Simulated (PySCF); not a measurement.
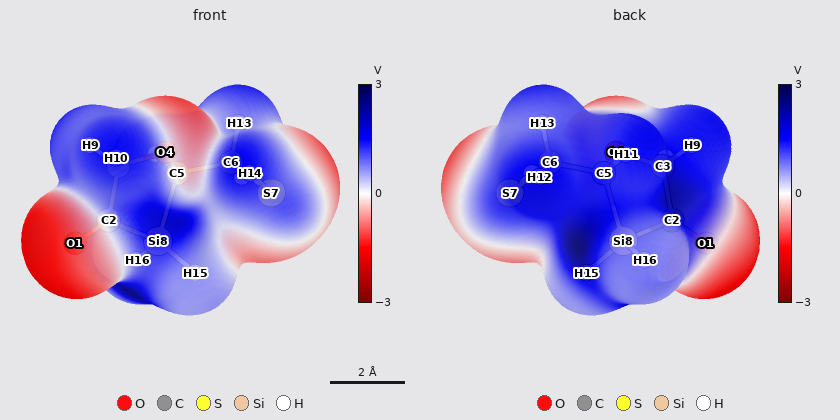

C₄H₈O₂SSi. The electrostatic potential painted on the density surface at 0.004 e/bohr³, seen from the front and from behind; red is negative and blue positive.

Geometry: GFN2-xTB.

All numbers below come from CAM-B3LYP/def2-SVPD, SCF density, gas phase in PySCF 2.14.0.

```csv
atom,x (Å),y (Å),z (Å)
O,-2.8781,1.2550,0.7765
C,-1.8185,0.8202,0.4075
C,-0.8498,1.5922,-0.4757
O,0.4099,0.9810,-0.4906
C,0.3104,-0.4451,-0.5963
C,1.6996,-1.0174,-0.3974
S,2.3355,-0.6812,1.2751
Si,-1.0359,-0.9193,0.6932
H,-1.2866,1.6202,-1.4887
H,-0.7150,2.6181,-0.1266
H,-0.0116,-0.6973,-1.6227
H,1.6816,-2.1003,-0.5038
H,2.4051,-0.5889,-1.1104
H,2.1722,0.6346,1.1889
H,-0.5393,-1.0619,2.0518
H,-1.8870,-2.0008,0.2103
```

> Describe the electrostatic potential map.

The most negative region (about −1.7 V) lies over O1, the most positive (about +2.4 V) over Si8. O1 is a likely acceptor of a hydrogen bond.

> How polar is the molecule by this calculation?

Its dipole moment is 2.58 D.

The TDDFT CAM-B3LYP/def2-SVPD run behind this (16 atoms in its input) needed 80 s on one thread of Arm Neoverse V2, with a peak memory of 1 GiB. The host was shared, so the time is rough.
